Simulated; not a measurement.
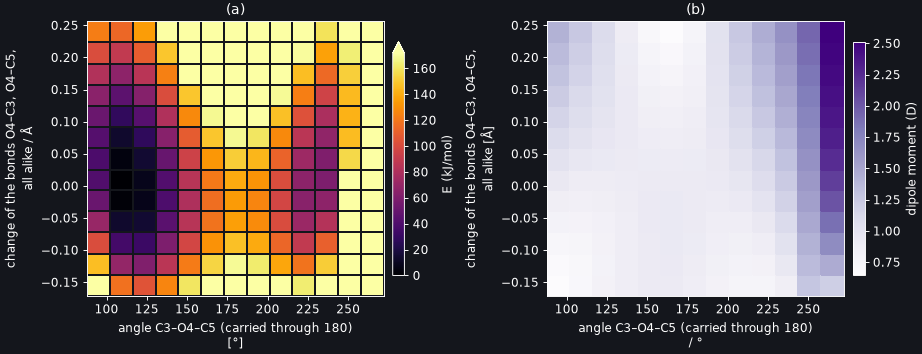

C₃H₉BO, SMILES BCCOC. 
- Coordinates scanned: (1) angle C3–O4–C5 (carried through 180); (2) change of the bonds O4–C3, O4–C5, all alike.
- Nothing is relaxed (all other coordinates rigid).
- The grid has 13 × 13 points.
- Points are written as (first, second).
- All energies are given in kJ/mol relative to the lowest grid point.
- Level of theory: RKS PBE-D4/def2-SVP.

Panel (a) is the energy; panel (b) is the computed dipole moment, in D.

The picture shows one coloured cell a grid point, one colour for all values above the top of the scale.

Question: How does the dipole moment vary over the map, and what is it at the lowest grid point?

Answer: Leaving out the highest fifth of the energies, it runs from 0.69 D at (95.0°, −0.122 Å) to 1.93 D at (250.8°, 0.240 Å). At the lowest grid point, (109.2°, 0.009 Å), it is 0.90 D.

Timing: the run behind this (14 atoms in its input) took 15 min of wall time on one thread of Arm Neoverse V1. The host was shared with other jobs. The program was a development build.
